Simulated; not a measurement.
# Calculations on Li

Part 1: Relaxation

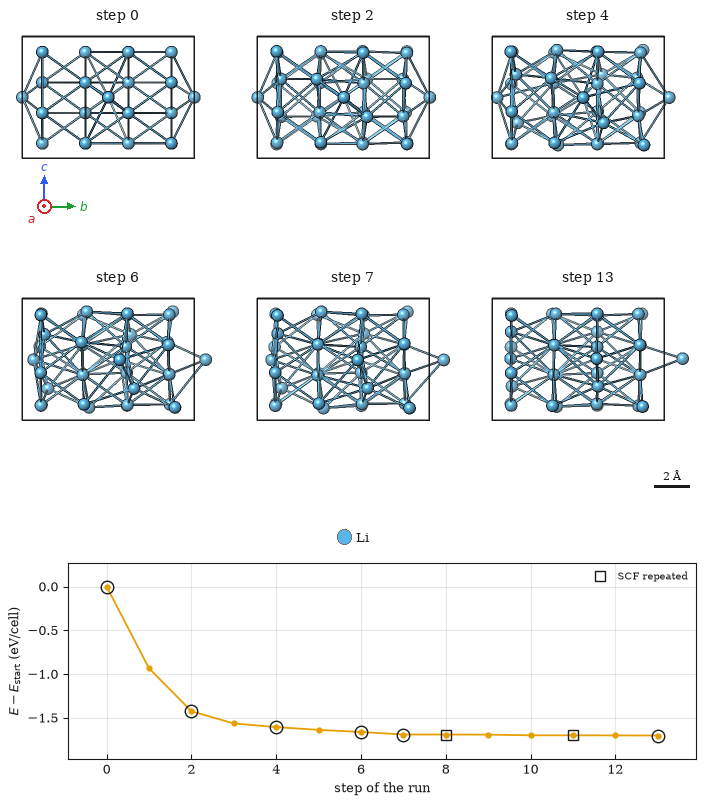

Frames of a relaxation of a defect cell of composition Li, marked on the history of the run. The picture is a ball-and-stick view of the conventional cell (2 times the calculation's cell) (origin shifted), seen along the a axis. Lengths and directions refer to the drawn axes.

It is an interstitial Li in bcc Li. The run was meant to prepare an end point of a later path (interstitial hop) calculation, from a guessed geometry; whether the relaxed structure still is that end point isn't judged here.

These are results of DFT PBE, scalar-relativistic, plane waves, PAW, not measurements.

Input file:
```yaml
crystal:
  lattice:
    - [6.98, 0.0, 0.0]
    - [0.0, 6.98, 0.0]
    - [0.0, 0.0, 6.98]
  atoms:
    - { symbol: Li, position: [0.0, 0.0, 0.0] }
    - { symbol: Li, position: [0.5, 0.0, 0.0] }
    - { symbol: Li, position: [0.0, 0.5, 0.0] }
    - { symbol: Li, position: [0.0, 0.0, 0.5] }
    - { symbol: Li, position: [0.25, 0.25, 0.25] }
    - { symbol: Li, position: [0.5, 0.5, 0.0] }
    - { symbol: Li, position: [0.5, 0.0, 0.5] }
    - { symbol: Li, position: [0.75, 0.25, 0.25] }
    - { symbol: Li, position: [0.0, 0.5, 0.5] }
    - { symbol: Li, position: [0.25, 0.75, 0.25] }
    - { symbol: Li, position: [0.25, 0.25, 0.75] }
    - { symbol: Li, position: [0.5, 0.5, 0.5] }
    - { symbol: Li, position: [0.75, 0.75, 0.25] }
    - { symbol: Li, position: [0.75, 0.25, 0.75] }
    - { symbol: Li, position: [0.25, 0.75, 0.75] }
    - { symbol: Li, position: [0.75, 0.75, 0.75] }
    - { symbol: Li, position: [0.8784786, 0.7556507, 0.5114502] }
basis:
  ecutwfc: 420.0
kpoints:
  mp_grid: { grid: [3, 3, 3] }
hamiltonian:
  xc: pbe
scf:
  occupations: { method: fermi_dirac, width: 0.15 }
  lower_state_search: "off"
relax:
  f_tol: 0.03
  max_steps: 60
  adjacent_minimum: "off"
output:
  write_density: true
  write_potential: true
  elf: true
  volumetric_format: npy
```

Launched with:
```bash
dft run input.yaml --threads 2 --pin off --max-ram 5120MiB --backend cpu --events-out ev --progress --plain --runs-dir out
```

**Describe the path.**

The largest move is that of Li17, 1.05 Å along +b. The lattice vectors keep their values. Some distances before and after: Li4–Li16 3.022 → 4.789 Å, Li14–Li17 3.935 → 2.886 Å, Li1–Li17 3.906 → 2.920 Å, Li9–Li17 1.977 → 2.871 Å. Among the angles between lasting bonds that change: Li4–Li17–Li16 105.5° → 177.2°, Li11–Li4–Li17 138.5° → 93.9°, Li2–Li16–Li17 140.3° → 99.7°. After 11 accepted moves (13 points after the start) the energy has fallen by 1.703 eV per cell of the calculation. Largest force component: 1.7 eV/Å at the start, 0.012 eV/Å at the end. 2 steps only repeated the SCF at the same geometry. The forces were under the threshold at step 7 (counted from 0), but the run went on from there. From step 0 to 2: Li16 moves most (0.37 Å), energy −1.425 eV per cell of the calculation. From step 2 to 4: Li16 moves most (0.39 Å), energy −0.182 eV per cell of the calculation. From step 4 to 6: Li17 moves most (0.39 Å), energy −55.7 meV per cell of the calculation. From step 6 to 7: Li17 moves most (0.20 Å), energy −29.2 meV per cell of the calculation. From step 7 to 13: Li atoms move most (0.29 Å), energy −11.2 meV per cell of the calculation.

```json
{"step": "0", "E − E(0), meV/atom": "0.00", "largest force component, eV/Å": "1.7083", "note": ""}
{"step": "1", "E − E(0), meV/atom": "-54.96", "largest force component, eV/Å": "1.0384", "note": ""}
{"step": "2", "E − E(0), meV/atom": "-83.83", "largest force component, eV/Å": "0.3969", "note": ""}
{"step": "3", "E − E(0), meV/atom": "-92.06", "largest force component, eV/Å": "0.1078", "note": ""}
{"step": "4", "E − E(0), meV/atom": "-94.53", "largest force component, eV/Å": "0.0717", "note": ""}
{"step": "5", "E − E(0), meV/atom": "-96.40", "largest force component, eV/Å": "0.0641", "note": ""}
{"step": "6", "E − E(0), meV/atom": "-97.80", "largest force component, eV/Å": "0.0724", "note": ""}
{"step": "7", "E − E(0), meV/atom": "-99.52", "largest force component, eV/Å": "0.0272", "note": ""}
{"step": "8", "E − E(0), meV/atom": "-99.52", "largest force component, eV/Å": "0.0273", "note": "same geometry, SCF repeated"}
{"step": "9", "E − E(0), meV/atom": "-99.59", "largest force component, eV/Å": "0.0568", "note": ""}
{"step": "10", "E − E(0), meV/atom": "-100.05", "largest force component, eV/Å": "0.0123", "note": ""}
{"step": "11", "E − E(0), meV/atom": "-100.05", "largest force component, eV/Å": "0.0122", "note": "same geometry, SCF repeated"}
{"step": "12", "E − E(0), meV/atom": "-100.10", "largest force component, eV/Å": "0.0125", "note": ""}
{"step": "13", "E − E(0), meV/atom": "-100.18", "largest force component, eV/Å": "0.0122", "note": ""}
```

Limits of the set-up: the periodic images lie only 7.0 Å apart, so the values are limited by the cell's size.

Part 2: Relaxation

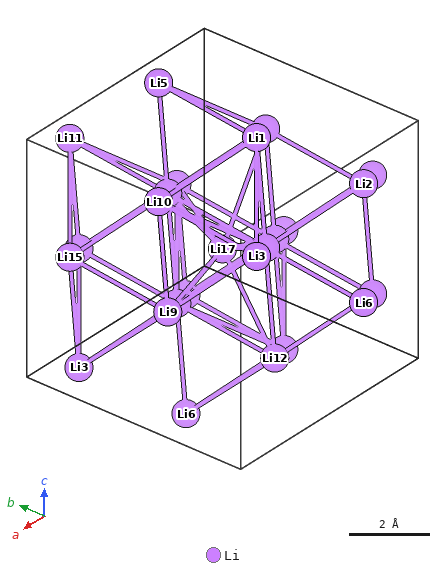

This is the input geometry for a relaxation of a defect cell of composition Li. Style: ball-and-stick. Shown: the cell of the calculation, reduced to other axes (origin shifted), from a free direction. Lengths and directions refer to the drawn axes.

It is an interstitial Li in bcc Li. The run was meant to prepare an end point of a later path (interstitial hop) calculation, from a guessed geometry; whether the relaxed structure still is that end point isn't judged here.

Level of theory: DFT PBE, scalar-relativistic, plane waves, PAW.

Input
```yaml
crystal:
  lattice:
    - [6.98, 0.0, 0.0]
    - [0.0, 6.98, 0.0]
    - [0.0, 0.0, 6.98]
  atoms:
    - { symbol: Li, position: [0.0, 0.0, 0.0] }
    - { symbol: Li, position: [0.5, 0.0, 0.0] }
    - { symbol: Li, position: [0.0, 0.5, 0.0] }
    - { symbol: Li, position: [0.0, 0.0, 0.5] }
    - { symbol: Li, position: [0.25, 0.25, 0.25] }
    - { symbol: Li, position: [0.5, 0.5, 0.0] }
    - { symbol: Li, position: [0.5, 0.0, 0.5] }
    - { symbol: Li, position: [0.75, 0.25, 0.25] }
    - { symbol: Li, position: [0.0, 0.5, 0.5] }
    - { symbol: Li, position: [0.25, 0.75, 0.25] }
    - { symbol: Li, position: [0.25, 0.25, 0.75] }
    - { symbol: Li, position: [0.5, 0.5, 0.5] }
    - { symbol: Li, position: [0.75, 0.75, 0.25] }
    - { symbol: Li, position: [0.75, 0.25, 0.75] }
    - { symbol: Li, position: [0.25, 0.75, 0.75] }
    - { symbol: Li, position: [0.75, 0.75, 0.75] }
    - { symbol: Li, position: [0.74609874, 0.86292956, 0.49776571] }
basis:
  ecutwfc: 420.0
kpoints:
  mp_grid: { grid: [3, 3, 3] }
hamiltonian:
  xc: pbe
scf:
  occupations: { method: fermi_dirac, width: 0.15 }
  lower_state_search: "off"
relax:
  f_tol: 0.03
  max_steps: 60
  adjacent_minimum: "off"
```

Run as
```bash
dft run input.yaml --threads 2 --pin off --max-ram 5120MiB --backend cpu --events-out ev --progress --plain --runs-dir out
```

Q: What does the optimiser find from here?

A: After 10 accepted moves (12 points after the start) the energy has fallen by 1.694 eV per cell of the calculation. Largest force component: 1.7 eV/Å at the start, 0.013 eV/Å at the end. 2 steps only repeated the SCF at the same geometry. The forces were under the threshold at step 8 (counted from 0), but the run went on from there. The atom that moves furthest is Li17 (1.07 Å along [−1 −1 0]). The cell doesn't change. Some distances before and after: Li7–Li13 3.022 → 4.773 Å, Li2–Li17 3.992 → 2.927 Å, Li10–Li17 3.950 → 2.922 Å, Li16–Li17 1.929 → 2.843 Å. Among the angles between lasting bonds that change: Li7–Li17–Li13 102.8° → 173.6°, Li6–Li13–Li17 139.2° → 98.6°, Li5–Li7–Li17 141.3° → 101.2°.

Final geometry:

```xyz
17
Lattice="6.9800 0.0000 0.0000 0.0000 6.9800 0.0000 0.0000 0.0000 6.9800" Properties=species:S:1:pos:R:3 pbc="T T T"
Li    6.9416    6.8383    0.1819
Li    3.5432    0.0108    0.0912
Li    0.3059    3.5824    6.7181
Li    0.0864    6.9250    3.5074
Li    1.6592    1.8360    1.7057
Li    3.4742    3.4154    6.9262
Li    3.0824    0.7037    3.8585
Li    5.3273    1.7449    1.7841
Li    0.1119    3.4949    3.6362
Li    1.8276    5.2152    1.7944
Li    1.5156    1.6407    5.5593
Li    3.5244    3.4762    3.5898
Li    5.6648    4.5263    1.3793
Li    5.3610    1.7093    5.3320
Li    1.9336    5.3742    5.2004
Li    5.2529    5.2790    5.3275
Li    4.4558    6.0912    2.7225
```

After the run, drawn alike:

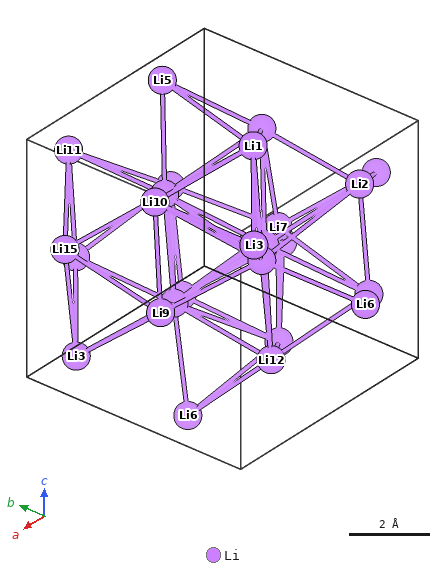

Limits of the set-up: the periodic images lie only 7.0 Å apart, so the values are limited by the cell's size.

Part 3: Path

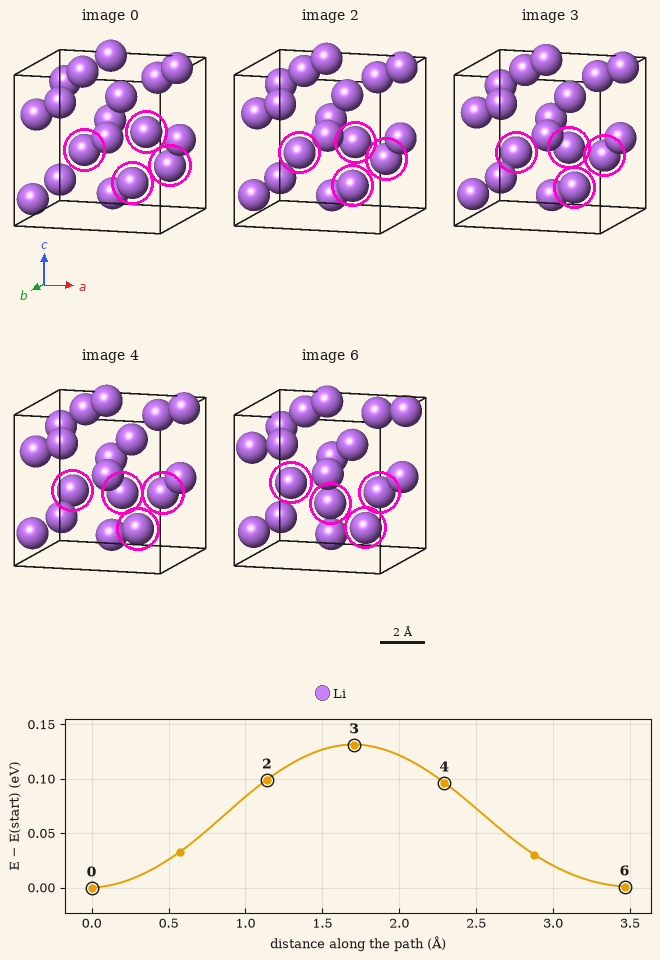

NEB run on Li with an interstitial Li (17 atoms in the cell). Images are numbered from 0 (start) to 6 (end). Style: spheres-only. Shown: the simulation cell (origin moved), from a free direction. The atoms that move most are ringed.

Computed with DFT PBE, scalar-relativistic, plane waves, PAW. Run with plane-wave cutoff 420 eV; k-point mesh 3 × 3 × 3; Fermi-Dirac smearing 0.15 eV; 5 movable images; climbing image; force threshold 0.03 eV/Å; iteration limit 23; optimiser FIRE; starting path by straight interpolation.

### Read off the barrier and say what moves.

A Li atom travels furthest, 2.30 Å from end to end, along [−1 0 −1], on a straight line. At the highest image its nearest neighbour (Li) is 2.42 Å away, against 2.38 Å at the start, and the surrounding atoms stand up to 0.29 Å off the mean of their end positions. The two ends have nearly the same energy, and the highest point, image 3, lies 0.132 eV above the start. The band converged in 23 iterations. The largest component of the band force went from 0.51 to 0.02 eV/Å. The climbing image converged on the top of the path. Its curvatures weren't checked.

Limits of the set-up: the periodic images lie only 7.0 Å apart, so the values are limited by the cell's size.

Cost: 17 min on 2 threads of Arm Neoverse V1, on a shared host, peak memory 1.1 GiB.
